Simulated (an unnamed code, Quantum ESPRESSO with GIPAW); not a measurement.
# ¹⁷O NMR of amorphous B₄Si₁₁O₂₈, atom by atom

Amorphous boron-doped silica of composition B₄Si₁₁O₂₈, as a cell of 43 atoms that classical molecular dynamics quenched from the melt and PBE relaxed. Each point is one O atom, with its shielding from a GIPAW calculation (PBE, Quantum ESPRESSO), turned into a shift against liquid water by a line through measured crystals, and its coupling from the field gradient by the unnamed code.

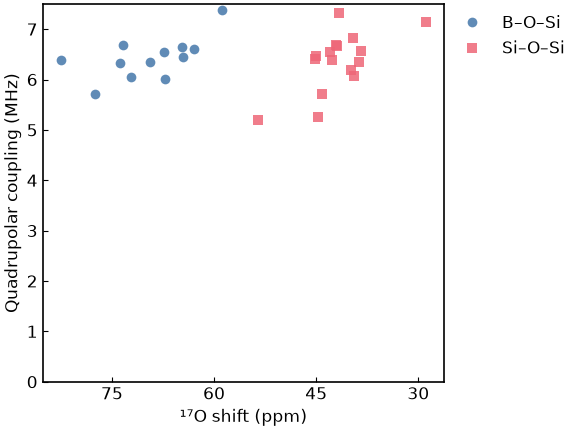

Oxygens in B–O–Si bridges average 69.6 ppm and oxygens in Si–O–Si bridges 41.8 ppm. The two don't overlap on this axis. Computed so, ¹⁷O couplings come out about 10 to 20 % above those measured in silica. The cell is small and was quenched fast, so it shows how the kinds of atom differ, not how many of each a real glass holds.

Wall times in the study that this comes from, which may hold more runs than are used here (PBE, Si11B4O28, 43 atoms), on shared hosts:

| program | run | k-mesh | cutoff | hardware | wall time |
| --- | --- | --- | --- | --- | --- |
| unnamed code | cell relaxation | 2×2×2 | 420 eV | 6 threads of Intel Xeon at 2.30GHz | 4.5 min |
| unnamed code | SCF and fields at the nuclei | 2×2×2 | 420 eV | 6 threads of Intel Xeon at 2.30GHz | 81 s |

Each time is that of one step. Some steps read the files of earlier runs, which need not all be listed here.

[This study's Quantum ESPRESSO runs used a patched development version (8.0dev).]
